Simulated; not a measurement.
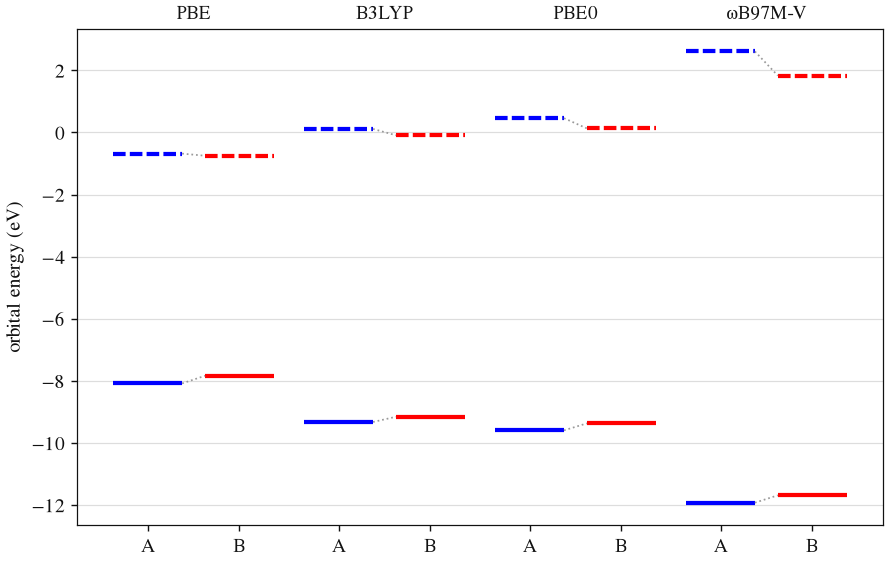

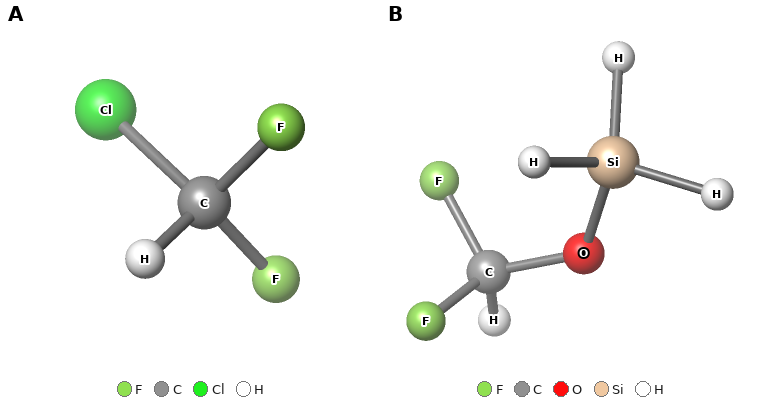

One change: A, CHClF₂ (SMILES FC(F)Cl), becomes B, CH₄F₂OSi (SMILES FC(F)O[SiH3]). Cl on C is replaced by SiH₃O (bound through O). HOMO (solid) and LUMO (dashed) computed in def2-TZVPP at PBE0-D4/def2-TZVP geometries, both minima by their frequencies, gas phase. Empty levels above zero depend strongly on the basis.

**What does the change do to HOMO and LUMO?**

PBE: the HOMO rises by 0.25 eV, the LUMO falls by 0.07 eV, and the separation goes from 7.40 to 7.09 eV. B3LYP: the HOMO rises by 0.17 eV, the LUMO falls by 0.21 eV, and the separation goes from 9.44 to 9.07 eV. PBE0: the HOMO rises by 0.23 eV, the LUMO falls by 0.33 eV, and the separation goes from 10.06 to 9.50 eV. ωB97M-V: the HOMO rises by 0.24 eV, the LUMO falls by 0.78 eV, and the separation goes from 14.54 to 13.52 eV.

**Do the functionals agree on the effect?**

They agree on the direction for both levels; the HOMO shift lies between 0.17 and 0.25 eV and the LUMO shift between −0.78 and −0.07 eV, while the separations themselves differ by up to 7.1 eV between functionals.

Note: one conformer of each flexible molecule.
